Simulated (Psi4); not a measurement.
## Geometry relaxation, with input and output: SiHClF (part 1 of 3)

SiHClF, multiplicity 2, computed with HF/def2-SVP, UHF (Psi4 1.11).

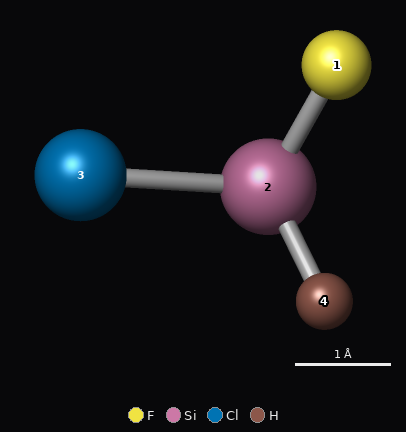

Figure 1. The input geometry (ball-and-stick view, seen on its broad side; atoms are numbered from 1 in the order of the input).

The input (calc.in)
```
memory 1600 mb

molecule {
  0 2
  F     -0.339600    -0.621400     1.420100
  Si     0.095900    -0.000200     0.037800
  Cl    -1.157500    -0.656000    -1.401500
  H      1.484600    -0.363000    -0.254200
  units angstrom
  symmetry c1
}

set reference uhf
set geom_maxiter 50

optimize('hf/def2-SVP')
```

Command:
```bash
psi4 calc.in calc.out -n 1
```

The program's output
```
Psi4 1.11 release

gradient() will perform analytic gradient computation.

   => Loading Basis Set <=

    Name: DEF2-SVP
    Role: ORBITAL
    Keyword: BASIS

         ---------------------------------------------------------
                                   SCF
                              UHF Reference
                        1 Threads,   1525 MiB Core
         ---------------------------------------------------------

  ==> Geometry <==

    Molecular point group: c1
    Full point group: C1

    Geometry (in Angstrom), charge = 0, multiplicity = 2:

       Center              X                  Y                   Z               Mass
    ------------   -----------------  -----------------  -----------------  -----------------
         F            0.175747388567    -0.198063518431     1.676005512898    18.998403162730
         SI           0.611247388567     0.423136481569     0.293705512898    27.976926534650
         CL          -0.642152611433    -0.232663518431    -1.145594487102    34.968852682000
         H            1.999947388567     0.060336481569     0.001705512898     1.007825032230

  Running in c1 symmetry.

  Rotational constants: A =      0.80314  B =      0.14165  C =      0.12249 [cm^-1]
  Rotational constants: A =  24077.56965  B =   4246.52020  C =   3672.06211 [MHz]
  Nuclear repulsion =  142.329660788554122

  Charge       = 0
  Multiplicity = 2
  Electrons    = 41
  Nalpha       = 21
  Nbeta        = 20

  ==> Algorithm <==

  SCF Algorithm Type is DF.
  DIIS enabled.
  MOM disabled.
  Fractional occupation disabled.
  Guess Type is SAD.
  Energy threshold   = 1.00e-08
  Density threshold  = 1.00e-08
  Integral threshold = 1.00e-12

  ==> Primary Basis <==

  Basis Set: DEF2-SVP
    Blend: DEF2-SVP
    Number of shells: 25
    Number of basis functions: 55
    Number of Cartesian functions: 58
    Spherical Harmonics?: true
    Max angular momentum: 2

   => Loading Basis Set <=

    Name: (DEF2-SVP AUX)
    Role: JKFIT
    Keyword: DF_BASIS_SCF

  ==> Integral Setup <==

  DFHelper Memory: AOs need 0.009 GiB; user supplied 1.118 GiB.
  SCF_SUBTYPE=INCORE selected. In-core MEM_DF algorithm will be used.
  Using in-core AOs.

  ==> MemDFJK: Density-Fitted J/K Matrices <==

    J tasked:                   Yes
    K tasked:                   Yes
    wK tasked:                   No
    Memory [MiB]:              1144
    Algorithm:                 Core
    Schwarz Cutoff:           1E-12
    Mask sparsity (%):       1.7190
    Fitting Condition:        1E-10

   => Auxiliary Basis Set <=

  Basis Set: (DEF2-SVP AUX)
    Blend: DEF2-UNIVERSAL-JKFIT
    Number of shells: 107
    Number of basis functions: 351
    Number of Cartesian functions: 423
    Spherical Harmonics?: true
    Max angular momentum: 4

  Minimum eigenvalue in the overlap matrix is 2.4542849219E-02.
  Reciprocal condition number of the overlap matrix is 6.9811181445E-03.
    Using symmetric orthogonalization.

  ==> Pre-Iterations <==

  SCF Guess: Superposition of Atomic Densities via on-the-fly atomic UHF (no occupation information).

   -------------------------
    Irrep   Nso     Nmo
   -------------------------
     A         55      55
   -------------------------
    Total      55      55
   -------------------------

  ==> Iterations <==

                           Total Energy        Delta E     RMS |[F,P]|

   @DF-UHF iter SAD:  -847.68443229175114   -8.47684e+02   0.00000e+00
   @DF-UHF iter   1:  -848.15038965235590   -4.65957e-01   5.53365e-03 DIIS/ADIIS
   @DF-UHF iter   2:  -848.18381237459323   -3.34227e-02   3.32387e-03 DIIS/ADIIS
   @DF-UHF iter   3:  -848.19534496711719   -1.15326e-02   4.76341e-04 DIIS/ADIIS
   @DF-UHF iter   4:  -848.19616457306711   -8.19606e-04   1.39900e-04 DIIS/ADIIS
   @DF-UHF iter   5:  -848.19624399455120   -7.94215e-05   4.73286e-05 DIIS
   @DF-UHF iter   6:  -848.19625762329292   -1.36287e-05   1.54331e-05 DIIS
   @DF-UHF iter   7:  -848.19625921990712   -1.59661e-06   4.88368e-06 DIIS
   @DF-UHF iter   8:  -848.19625937604553   -1.56138e-07   1.12517e-06 DIIS
   @DF-UHF iter   9:  -848.19625938394086   -7.89532e-09   4.12072e-07 DIIS
   @DF-UHF iter  10:  -848.19625938516174   -1.22088e-09   1.64457e-07 DIIS
   @DF-UHF iter  11:  -848.19625938536046   -1.98725e-10   5.76588e-08 DIIS
   @DF-UHF iter  12:  -848.19625938538309   -2.26237e-11   1.93552e-08 DIIS
   @DF-UHF iter  13:  -848.19625938538536   -2.27374e-12   5.89681e-09 DIIS
  Energy and wave function converged.

  ==> Post-Iterations <==

   @Spin Contamination Metric:   3.116318593E-03
   @S^2 Expected:                7.500000000E-01
   @S^2 Observed:                7.531163186E-01
   @S   Expected:                5.000000000E-01
   @S   Observed:                5.000000000E-01

    Orbital Energies [Eh]
    ---------------------

    Alpha Occupied:

       1A   -104.802633     2A    -68.849739     3A    -26.297955
       4A    -10.568195     5A     -8.043581     6A     -8.040297
       7A     -8.039639     8A     -6.216847     9A     -4.331042
      10A     -4.324915    11A     -4.322707    12A     -1.588518
      13A     -1.119669    14A     -0.786214    15A     -0.697725
      16A     -0.690377    17A     -0.648495    18A     -0.546143
      19A     -0.502847    20A     -0.484814    21A     -0.355356

    Alpha Virtual:

      22A      0.145411    23A      0.175224    24A      0.214461
      25A      0.271591    26A      0.452510    27A      0.499264
      28A      0.559939    29A      0.584400    30A      0.621533
      31A      0.663460    32A      0.690963    33A      0.799011
      34A      0.870837    35A      0.990546    36A      1.027176
      37A      1.054179    38A      1.071544    39A      1.133488
      40A      1.219607    41A      1.230169    42A      1.241806
      43A      1.546647    44A      1.554437    45A      1.566461
      46A      1.610430    47A      1.801262    48A      1.848195
      49A      2.001493    50A      2.381072    51A      3.435133
      52A      3.440435    53A      3.523456    54A      3.541621
      55A      3.943479

    Beta Occupied:

       1A   -104.801506     2A    -68.843585     3A    -26.294508
       4A    -10.566956     5A     -8.041177     6A     -8.039116
       7A     -8.037692     8A     -6.207032     9A     -4.321019
      10A     -4.319214    11A     -4.310518    12A     -1.579385
      13A     -1.110323    14A     -0.766603    15A     -0.687885
      16A     -0.674219    17A     -0.620926    18A     -0.526526
      19A     -0.486236    20A     -0.479742

    Beta Virtual:

      21A      0.046248    22A      0.174181    23A      0.199869
      24A      0.239894    25A      0.294609    26A      0.462525
      27A      0.557710    28A      0.587602    29A      0.609922
      30A      0.642789    31A      0.703790    32A      0.726842
      33A      0.812016    34A      0.892858    35A      0.999141
      36A      1.034940    37A      1.057098    38A      1.082033
      39A      1.146905    40A      1.225442    41A      1.242101
      42A      1.248183    43A      1.550067    44A      1.566240
      45A      1.570049    46A      1.616953    47A      1.814846
      48A      1.859853    49A      2.006699    50A      2.392424
      51A      3.439225    52A      3.444538    53A      3.530468
      54A      3.544705    55A      3.948754

    Final Occupation by Irrep:
              A
    DOCC [    20 ]
    SOCC [     1 ]
    NA   [    21 ]
    NB   [    20 ]

  @DF-UHF Final Energy:  -848.19625938538536

   => Energetics <=

    Nuclear Repulsion Energy =            142.3296607885541221
    One-Electron Energy =               -1459.0799626698051270
    Two-Electron Energy =                 468.5540424958656445
    Total Energy =                       -848.1962593853854742

  UHF NO Occupations:
  HONO-2 :   19  A 1.9997772
  HONO-1 :   20  A 1.9988808
  HONO-0 :   21  A 1.0000000
  LUNO+0 :   22  A 0.0011192
  LUNO+1 :   23  A 0.0002228
  LUNO+2 :   24  A 0.0001157
  LUNO+3 :   25  A 0.0000435

Computation Completed

Properties will be evaluated at   0.000000,   0.000000,   0.000000 [a0]

Properties computed using the SCF density matrix

 Multipole Moments:

 ------------------------------------------------------------------------------------
     Multipole            Electronic (a.u.)      Nuclear  (a.u.)        Total (a.u.)
 ------------------------------------------------------------------------------------

 L = 1.  Multiply by 2.5417464519 to convert [e a0] to [Debye]
 Dipole X            :         -1.8589366            2.3102713            0.4513347
 Dipole Y            :         -0.1032833            0.4656205            0.3623372
 Dipole Z            :          0.3657134           -0.5243498           -0.1586365
 Magnitude           :                                                    0.6001306

 ------------------------------------------------------------------------------------

	total time  =          1 seconds =       0.02 minutes

         ------------------------------------------------------------
                                   SCF GRAD
         ------------------------------------------------------------

  ==> Geometry <==

    Molecular point group: c1
    Full point group: C1

    Geometry (in Angstrom), charge = 0, multiplicity = 2:

       Center              X                  Y                   Z               Mass
    ------------   -----------------  -----------------  -----------------  -----------------
         F            0.175747388567    -0.198063518431     1.676005512898    18.998403162730
         SI           0.611247388567     0.423136481569     0.293705512898    27.976926534650
         CL          -0.642152611433    -0.232663518431    -1.145594487102    34.968852682000
         H            1.999947388567     0.060336481569     0.001705512898     1.007825032230

  Nuclear repulsion =  142.329660788554122

  ==> Basis Set <==

  Basis Set: DEF2-SVP
    Blend: DEF2-SVP
    Number of shells: 25
    Number of basis functions: 55
    Number of Cartesian functions: 58
    Spherical Harmonics?: true
    Max angular momentum: 2

  ==> DFJKGrad: Density-Fitted SCF Gradients <==

    Gradient:                    1
    J tasked:                  Yes
    K tasked:                  Yes
    wK tasked:                  No
    Integrals threads:           1
    Memory [MiB]:             1144
    Schwarz Cutoff:          1E-12
    Fitting Condition:       1E-10

   => Auxiliary Basis Set <=

  Basis Set: (DEF2-SVP AUX)
    Blend: DEF2-UNIVERSAL-JKFIT
    Number of shells: 107
    Number of basis functions: 351
    Number of Cartesian functions: 423
    Spherical Harmonics?: true
    Max angular momentum: 4

  -Total Gradient:
     Atom            X                  Y                   Z
    ------   -----------------  -----------------  -----------------
       1        0.005002226530     0.011754352681    -0.019647728808
       2       -0.011740540452    -0.024124128095     0.006458667607
       3        0.009725284247     0.007744010992     0.012521503206
       4       -0.002986970332     0.004625764422     0.000667557981

	total time  =          1 seconds =       0.02 minutes

    			-----------------------------------------

    			 OPTKING 3.0: for geometry optimizations

    			        with contributions from

    			-----------------------------------------

	                            ===> Fragment 1 <==

	 Z (Atomic Numbers)          Masses                          Geom
	       9.000000            18.998403          0.33211443 -0.37428581  3.16719140
	      14.000000            27.976927          1.15509016  0.79961206  0.55502298
	      17.000000            34.968853         -1.21349257 -0.43967033 -2.16485983
	       1.000000             1.007825          3.77935283  0.11401943  0.00322295

	 - Coordinate -           - BOHR/RAD -       - ANG/DEG -
	 R(1,2)           =         2.979723           1.576802
	 R(2,3)           =         3.813629           2.018086
	 R(2,4)           =         2.767901           1.464710
	 B(1,2,3)         =         1.902511         109.005877
	 B(1,2,4)         =         1.916696         109.818578
	 B(3,2,4)         =         1.945697         111.480251
	 O(1,2,3,4)       =         0.939195          53.811933
	 O(3,2,1,4)       =        -0.924483         -52.968980
	 O(4,2,1,3)       =         0.917902          52.591934

	        --- Internal Coordinate Step in ANG or DEG, aJ/ANG or AJ/DEG ---
	-------------------------------------------------------------------------------
	           Coordinate      Previous         Force          Change          New
	           ----------      --------        ------          ------        ------
	               R(1,2)       1.57680        0.19144        0.02186       1.59866
	               R(2,3)       2.01809        0.14407        0.02816       2.04624
	               R(2,4)       1.46471        0.03387        0.01158       1.47629
	             B(1,2,3)     109.00588        0.00004       -0.47324     108.53264
	             B(1,2,4)     109.81858       -0.00017       -1.82701     107.99157
	             B(3,2,4)     111.48025       -0.00015       -1.72479     109.75546
	           O(1,2,3,4)      53.81193        0.00022        3.18411      56.99605
	           O(3,2,1,4)     -52.96898       -0.00020       -3.11460     -56.08358
	           O(4,2,1,3)      52.59193        0.00030        3.75852      56.35046
	-------------------------------------------------------------------------------

	                                 ==> Convergence Check <==

	Measures of convergence in internal coordinates in au.

	Criteria marked as inactive (o), active & met (*), and active & unmet ( ).

	----------------------------------------------------------------------------------------------~
	   Step    Total Energy     Delta E     Max Force     RMS Force      Max Disp      RMS Disp   ~
	----------------------------------------------------------------------------------------------~
	  Convergence Criteria     1.00e-06 *    3.00e-04 *             o    1.20e-03 *             o~
	----------------------------------------------------------------------------------------------~
	     1    -848.19625939   -8.48e+02      2.32e-02      1.00e-02 o    6.56e-02      4.39e-02 o  ~
	----------------------------------------------------------------------------------------------

Next Geometry in Ang
	Fragment 1 (Ang)

	    F   0.1846058434  -0.2079553271   1.6892312259
	   Si   0.6082980549   0.4552229142   0.2976841389
	   Cl  -0.6439790725  -0.2416325655  -1.1628989157
	    H   1.9958647284   0.0471109046   0.0018056025

    Structure for next step:
    Molecular point group: c1
    Full point group: C1

    Geometry (in Angstrom), charge = 0, multiplicity = 2:

    F            0.184391269346    -0.212569860926     1.692153855444
    SI           0.608083480822     0.450608380384     0.300606768407
    CL          -0.644193646574    -0.246247099393    -1.159976286158
    H            1.995650154345     0.042496370764     0.004728232068

gradient() will perform analytic gradient computation.

  ==> Geometry <==

    Molecular point group: c1
    Full point group: C1

    Geometry (in Angstrom), charge = 0, multiplicity = 2:

       Center              X                  Y                   Z               Mass
    ------------   -----------------  -----------------  -----------------  -----------------
         F            0.184391269346    -0.212569860926     1.692153855444    18.998403162730
         SI           0.608083480822     0.450608380384     0.300606768407    27.976926534650
         CL          -0.644193646574    -0.246247099393    -1.159976286158    34.968852682000
         H            1.995650154345     0.042496370764     0.004728232068     1.007825032230

  Running in c1 symmetry.
```

Cost: the Psi4 run behind this (4 atoms in its input) took 6.3 s on one thread of Intel Xeon Platinum 8259CL (Skylake/Cascade Lake). The host was shared with other jobs.
